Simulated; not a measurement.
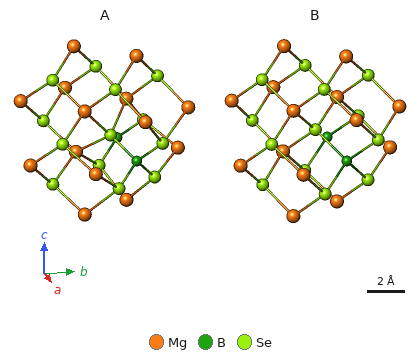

Two geometries of a defect cell of composition Mg$_{30}$B$_{2}$Se$_{32}$, drawn at one scale. One is the start of a relaxation, the other its converged end. The picture is a ball-and-stick view of the atoms within 5.8 Å of the atom that moves most (axes of the cell of the calculation (origin shifted)), seen slightly off an axis.

Computed with an electronic-structure code, DFT, PBEsol, PAW, plane waves. Set-up: plane-wave cutoff 420 eV; k-point mesh 1 × 1 × 1; mesh shifted by (0.25, 0.25, 0.25); no spin polarisation; atoms relaxed in a fixed cell; force threshold 0.03 eV/Å; at most 80 steps.

Question: Which geometry has the lower energy?

Answer: Structure A is the relaxed one. The largest moves, 0.46 Å, are those of Se atoms. Largest moves by element: Se 0.46 Å, Mg 0.16 Å, B 0.04 Å. The cell stays as it was. Among the contacts that change: B–Se 2.594 → 2.142 Å, B–Se 2.553 → 2.135 Å, B–Se 2.527 → 2.151 Å, Mg–Se 2.536 → 2.703 Å. Among the angles between lasting bonds that change: Mg–Se–Mg 111.1° → 97.9°, Se–Mg–Se 109.0° → 119.1°, Se–Mg–Se 109.0° → 118.3°. Over 5 geometry steps the energy falls by 2.544 eV per cell of the calculation. Largest force component: 0.87 eV/Å at the start, 0.027 eV/Å at the end.

Cost: the PBEsol relaxation behind this (64 atoms in its input) took 12 s of wall time on one NVIDIA GB300 GPU, with 8 threads of Arm Neoverse V2. Launch command: `dft run in.yaml --threads 8 --pin off --max-ram 118750MiB --runs-dir r --events-out ev --progress --plain --backend cuda --devices 0,`. The host was shared, so the time is rough. The program was a development build.
